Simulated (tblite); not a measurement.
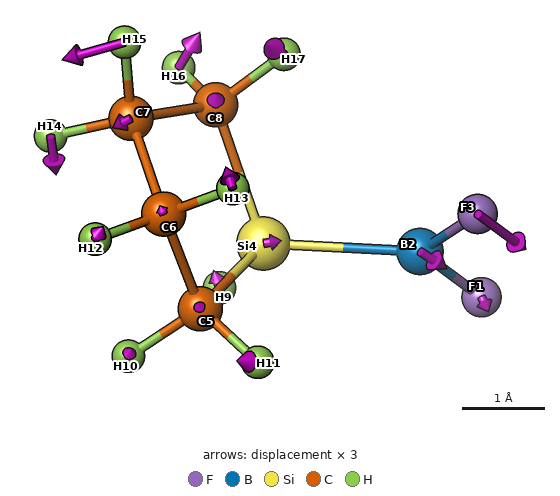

This is a relaxation of C4H9BF2Si. The starting structure is drawn; purple arrows show the displacements, magnified 3 times. The two geometries are superimposed by the best rigid fit.

A ball-and-stick model, seen at a tilt.

The calculation used GFN2-xTB geometry optimisation, gas phase in tblite 0.8.0. 

Question: Describe the change and its energy.

Answer: F3 moves most after the best rigid fit: 0.38 Å. Largest moves by element: F 0.38 Å, H 0.29 Å, B 0.16 Å, C 0.10 Å, Si 0.08 Å. Among the contacts that change: B2–F3 1.452 → 1.321 Å, Si4–C8 1.845 → 1.917 Å, Si4–C5 1.865 → 1.920 Å, B2–Si4 1.936 → 1.977 Å. Bond angles that change, for instance: F1–B2–F3 119.0° → 111.8°, B2–Si4–C8 110.9° → 115.6°, F3–B2–Si4 120.5° → 124.7°. The energy falls by 20.2 kcal/mol in 65 geometry steps. The run took 0.47 s on 1 thread of Arm Neoverse V1, with other jobs on the host.
